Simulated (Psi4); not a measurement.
**SnH2F2 (SMILES [F][SnH2][F]): M06-2X/def2-QZVP (density fitting, core potential, sweep point 5)**

What is the vertical singlet–triplet gap of SnH2F2 at M06-2X/def2-QZVP (density fitting, core potential, sweep point 5)? The job is set up through a Python script.

Program for the calculation: Psi4 1.11.

### 1 Starting point

SnH2F2: 5 atoms, total charge 0, spin state singlet. As SMILES, `[F][SnH2][F]`. Geometry: relaxed at PBE0-D4/def2-TZVP.

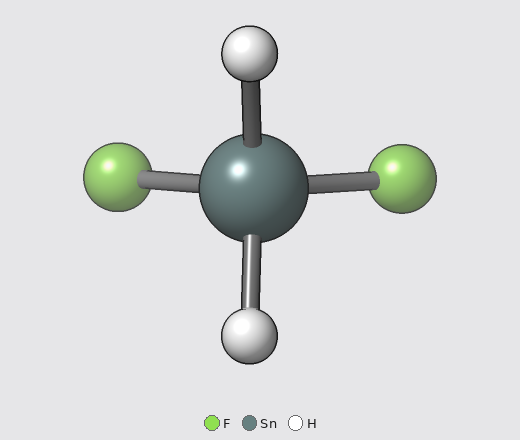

Viewed from a chosen angle; fluorine green, tin teal, hydrogen white.

### 2 The energy at M06-2X/def2-QZVP (density fitting, core potential, sweep point 5)

Contents of calc.py:

```python
import psi4

psi4.set_memory('1600 MB')
psi4.set_num_threads(1)
psi4.core.set_output_file('run.log', False)

molecule = psi4.geometry("""
F     -0.64912092    -0.67330942     3.29076907
Sn     0.24358570    -0.13832795    -0.16289439
F     -2.32663080     2.09891881    -1.34624089
H     -0.16516206    -2.92359529    -1.68015550
H      2.99181440     1.49685206    -0.17952398
units bohr
symmetry c1
""")

options = {'basis': 'def2-QZVP', 'reference': 'rks', 'puream': True, 'scf_type': 'df', 'dft_radial_points': 99, 'dft_spherical_points': 590}
psi4.set_options(options)

E = psi4.energy('m06-2x')
print(f'm06-2x energy: {E:.10f} Eh')
```

The run is started by

```console
$ python calc.py
```

run.log:

```text
=> Loading Basis Set <=

    Name: DEF2-QZVP
    Role: ORBITAL
    Keyword: BASIS

    !!!  WARNING: ECP capability is in beta. Please check occupations closely.  !!!

         ---------------------------------------------------------
                                   SCF
                              RKS Reference
                        1 Threads,   1525 MiB Core
         ---------------------------------------------------------

  ==> Geometry <==

    Molecular point group: c1
    Full point group: C1

    Geometry (in Bohr), charge = 0, multiplicity = 1:

       Center              X                  Y                   Z               Mass
    ------------   -----------------  -----------------  -----------------  -----------------
         F           -0.496043656848    -0.729968195138     3.193609103607    18.998403162730
         SN           0.396662963152    -0.194986725138    -0.260054356393   119.902201630000
         F           -2.173553536848     2.042260034862    -1.443400856393    18.998403162730
         H           -0.012084796848    -2.980254065138    -1.777315466393     1.007825032230
         H            3.144891663152     1.440193284862    -0.276683946393     1.007825032230

  Running in c1 symmetry.

  Rotational constants: A =      0.35630  B =      0.18813  C =      0.13175 [cm^-1]
  Rotational constants: A =  10681.54837  B =   5640.01000  C =   3949.61964 [MHz]
  Nuclear repulsion =  144.609737176078340

  Charge       = 0
  Multiplicity = 1
  Electrons    = 42
  Nalpha       = 21
  Nbeta        = 21

  ==> Algorithm <==

  SCF Algorithm Type is DF.
  DIIS enabled.
  MOM disabled.
  Fractional occupation disabled.
  Guess Type is SAD.
  Energy threshold   = 1.00e-06
  Density threshold  = 1.00e-06
  Integral threshold = 1.00e-12

  ==> Primary Basis <==

  Basis Set: DEF2-QZVP
    Blend: DEF2-QZVP
    Number of shells: 76
    Number of basis functions: 256
    Number of Cartesian functions: 318
    Spherical Harmonics?: true
    Max angular momentum: 4

  Core potential: DEF2-QZVP
    Number of shells: 4
    Number of ECP primitives: 18
    Number of ECP core electrons: 28
    Max angular momentum: 3

  ==> DFT Potential <==

   => LibXC <=

    Version 7.1.2

   => Composite Functional: M06-2X <=

    Deriv               =              1
    GGA                 =           TRUE
    Meta                =           TRUE

    Exchange Hybrid     =           TRUE
    MP2 Hybrid          =          FALSE

   => Exchange Functionals <=

    1.0000   XC_HYB_MGGA_X_M06_2X

   => Exact (HF) Exchange <=

    0.5400               HF

   => Correlation Functionals <=

    1.0000   XC_MGGA_C_M06_2X

   => LibXC Density Thresholds  <==

    XC_MGGA_C_M06_2X:  1.00E-12
    XC_HYB_MGGA_X_M06_2X:  1.00E-15

   => Molecular Quadrature <=

    Radial Scheme          =       TREUTLER
    Pruning Scheme         =           NONE
    Nuclear Scheme         =       TREUTLER

    Blocking Scheme        =         OCTREE
    BS radius alpha        =              1
    Pruning alpha          =              1
    Radial Points          =             99
    Spherical Points       =            590
    Total Points           =         281937
    Total Blocks           =           2096
    Max Points             =            255
    Max Functions          =            245
    Weights Tolerance      =       1.00E-15

   => Loading Basis Set <=

    Name: (DEF2-QZVP AUX)
    Role: JKFIT
    Keyword: DF_BASIS_SCF

  ==> Integral Setup <==

  DFHelper Memory: AOs need 0.205 GiB; user supplied 0.205 GiB.
  SCF_SUBTYPE=INCORE selected. In-core MEM_DF algorithm will be used.
  Using in-core AOs.

  ==> MemDFJK: Density-Fitted J/K Matrices <==

    J tasked:                   Yes
    K tasked:                   Yes
    wK tasked:                   No
    Memory [MiB]:               209
    Algorithm:                 Core
    Schwarz Cutoff:           1E-12
    Mask sparsity (%):       6.0699
    Fitting Condition:        1E-10

   => Auxiliary Basis Set <=

  Basis Set: (DEF2-QZVP AUX)
    Blend: DEF2-UNIVERSAL-JKFIT
    Number of shells: 108
    Number of basis functions: 408
    Number of Cartesian functions: 535
    Spherical Harmonics?: true
    Max angular momentum: 5

  Cached 25.0% of DFT collocation blocks in 0.818 [GiB].

  Minimum eigenvalue in the overlap matrix is 3.4519455345E-04.
  Reciprocal condition number of the overlap matrix is 5.4047897178E-05.
    Using symmetric orthogonalization.

  ==> Pre-Iterations <==

  SCF Guess: Superposition of Atomic Densities via on-the-fly atomic UHF (no occupation information).

   -------------------------
    Irrep   Nso     Nmo
   -------------------------
     A        256     256
   -------------------------
    Total     256     256
   -------------------------

  ==> Iterations <==

                           Total Energy        Delta E     RMS |[F,P]|

   @DF-RKS iter SAD:  -413.31498443755663   -4.13315e+02   0.00000e+00
   @DF-RKS iter   1:  -415.02222315008299   -1.70724e+00   2.97991e-03 ADIIS/DIIS
   @DF-RKS iter   2:  -414.99058530109716    3.16378e-02   3.54189e-03 ADIIS/DIIS
   @DF-RKS iter   3:  -415.20867390706945   -2.18089e-01   4.73273e-04 ADIIS/DIIS
   @DF-RKS iter   4:  -415.21249099152732   -3.81708e-03   8.05428e-05 DIIS
   @DF-RKS iter   5:  -415.21259104227823   -1.00051e-04   1.22622e-05 DIIS
   @DF-RKS iter   6:  -415.21259480756487   -3.76529e-06   4.24868e-06 DIIS
   @DF-RKS iter   7:  -415.21259508864358   -2.81079e-07   1.88315e-06 DIIS
   @DF-RKS iter   8:  -415.21259515907229   -7.04287e-08   7.59760e-07 DIIS
  Energy and wave function converged.

  ==> Post-Iterations <==

   Electrons on quadrature grid:
      Ntotal   =   42.0000094720 ; deviation = 9.472e-06

    Orbital Energies [Eh]
    ---------------------

    Doubly Occupied:

       1A    -25.201088     2A    -25.201065     3A     -5.377603
       4A     -3.693574     5A     -3.692909     6A     -3.690335
       7A     -1.305055     8A     -1.295601     9A     -1.205105
      10A     -1.203275    11A     -1.200832    12A     -1.191612
      13A     -1.173794    14A     -0.621434    15A     -0.516417
      16A     -0.511444    17A     -0.508942    18A     -0.489507
      19A     -0.481449    20A     -0.460715    21A     -0.412977

    Virtual:

      22A     -0.014333    23A     -0.007052    24A      0.010323
      25A      0.044518    26A      0.061317    27A      0.096224
      28A      0.096520    29A      0.108842    30A      0.141953
      31A      0.184515    32A      0.218631    33A      0.218862
      34A      0.227251    35A      0.268362    36A      0.297919
      37A      0.396501    38A      0.396617    39A      0.399017
      40A      0.419432    41A      0.420505    42A      0.435159
      43A      0.443657    44A      0.460557    45A      0.510689
      46A      0.535599    47A      0.536504    48A      0.539350
      49A      0.541927    50A      0.579064    51A      0.592982
      52A      0.594957    53A      0.613018    54A      0.621545
      55A      0.689523    56A      0.707683    57A      0.712154
      58A      0.716802    59A      0.790916    60A      0.805896
      61A      0.885941    62A      0.993478    63A      1.033936
      64A      1.048046    65A      1.144739    66A      1.148744
      67A      1.152611    68A      1.172831    69A      1.180374
      70A      1.206931    71A      1.223269    72A      1.229523
      73A      1.279572    74A      1.282529    75A      1.325015
      76A      1.325494    77A      1.408043    78A      1.485502
      79A      1.487536    80A      1.502219    81A      1.534010
      82A      1.538376    83A      1.546250    84A      1.614292
      85A      1.677427    86A      1.679973    87A      1.690420
      88A      1.702252    89A      1.709384    90A      1.730067
      91A      1.755899    92A      1.763979    93A      1.786632
      94A      1.818795    95A      1.828579    96A      1.834793
      97A      1.850386    98A      1.873126    99A      1.919045
     100A      2.008870   101A      2.016190   102A      2.016474
     103A      2.080799   104A      2.081669   105A      2.107235
     106A      2.127069   107A      2.234874   108A      2.286773
     109A      2.316327   110A      2.319280   111A      2.347447
     112A      2.347504   113A      2.431338   114A      2.463684
     115A      2.477757   116A      2.602689   117A      2.638520
     118A      2.645759   119A      2.655635   120A      2.664559
     121A      2.747248   122A      2.798414   123A      2.852033
     124A      3.082782   125A      3.151781   126A      3.190000
     127A      3.239471   128A      3.272393   129A      3.273708
     130A      3.373024   131A      3.400751   132A      3.789904
     133A      4.108722   134A      4.185596   135A      4.208539
     136A      4.224716   137A      4.230715   138A      4.266548
     139A      4.298255   140A      4.314942   141A      4.342192
     142A      4.372948   143A      4.446119   144A      4.557834
     145A      4.570041   146A      4.592404   147A      4.683085
     148A      4.843557   149A      5.120010   150A      5.139123
     151A      5.182851   152A      5.197152   153A      5.380322
     154A      5.464680   155A      5.470096   156A      5.474666
     157A      5.488168   158A      5.511151   159A      5.512614
     160A      5.552464   161A      5.572061   162A      5.592726
     163A      5.605477   164A      5.631678   165A      5.665092
     166A      5.723526   167A      5.794750   168A      5.796125
     169A      5.929794   170A      5.937223   171A      5.986390
     172A      6.015194   173A      6.058804   174A      6.157521
     175A      6.422325   176A      6.469432   177A      6.482828
     178A      6.496719   179A      7.204979   180A      7.244598
     181A      7.342459   182A      7.350813   183A      7.352929
     184A      7.366220   185A      7.538601   186A      7.570650
     187A      7.575090   188A      7.596869   189A      7.787027
     190A      8.003075   191A      8.079912   192A      8.086177
     193A      8.128902   194A      8.148955   195A      8.446172
     196A      8.461118   197A      9.176670   198A      9.264549
     199A      9.269493   200A      9.293810   201A      9.313458
     202A      9.427961   203A      9.851391   204A     11.360934
     205A     11.363715   206A     11.364071   207A     11.365736
     208A     11.370650   209A     11.373385   210A     11.374502
     211A     11.375102   212A     11.378516   213A     11.382551
     214A     11.387528   215A     11.387923   216A     11.388068
     217A     11.388356   218A     11.393180   219A     11.405959
     220A     11.411954   221A     11.451718   222A     12.548605
     223A     14.476720   224A     14.484178   225A     14.484644
     226A     14.495130   227A     14.506623   228A     14.527850
     229A     14.537749   230A     14.556901   231A     14.597070
     232A     14.670054   233A     14.671099   234A     14.703063
     235A     14.740751   236A     14.761875   237A     15.033084
     238A     15.301805   239A     15.771244   240A     15.787000
     241A     15.816876   242A     15.819522   243A     16.054580
     244A     16.056609   245A     16.072539   246A     16.075184
     247A     16.303039   248A     16.370270   249A     34.595410
     250A     34.635140   251A     34.706965   252A     54.163137
     253A     54.274306   254A     72.486492   255A    283.190186
     256A    283.328812

    Final Occupation by Irrep:
              A
    DOCC [    21 ]
    NA   [    21 ]
    NB   [    21 ]

  @DF-RKS Final Energy:  -415.21259515907229

   => Energetics <=

    Nuclear Repulsion Energy =            144.6097371760783403
    One-Electron Energy =                -945.0039602038707471
    Two-Electron Energy =                 404.3550403372030360
    DFT Exchange-Correlation Energy =     -19.1734124684830078
    Empirical Dispersion Energy =           0.0000000000000000
    VV10 Nonlocal Energy =                  0.0000000000000000
    Total Energy =                       -415.2125951590722934

Computation Completed

Properties will be evaluated at   0.000000,   0.000000,   0.000000 [a0]

Properties computed using the SCF density matrix

 Multipole Moments:

 ------------------------------------------------------------------------------------
     Multipole            Electronic (a.u.)      Nuclear  (a.u.)        Total (a.u.)
 ------------------------------------------------------------------------------------

 L = 1.  Multiply by 2.5417464519 to convert [e a0] to [Debye]
 Dipole X            :         13.2491917          -12.1669827            1.0822090
 Dipole Y            :         -6.5128384            5.9808578           -0.5319806
 Dipole Z            :         -8.6860781            7.9766790           -0.7093991
 Magnitude           :                                                    1.3990807

 ------------------------------------------------------------------------------------

	total time  =         31 seconds =       0.52 minutes
```

The script printed:

```text
m06-2x energy: -415.2125951591 Eh
```

Wall time 32 s (1 thread of Intel Xeon 6975P-C (Granite Rapids), shared host); peak memory 1.3 GiB.

(Part 1 of 2 ends here.)
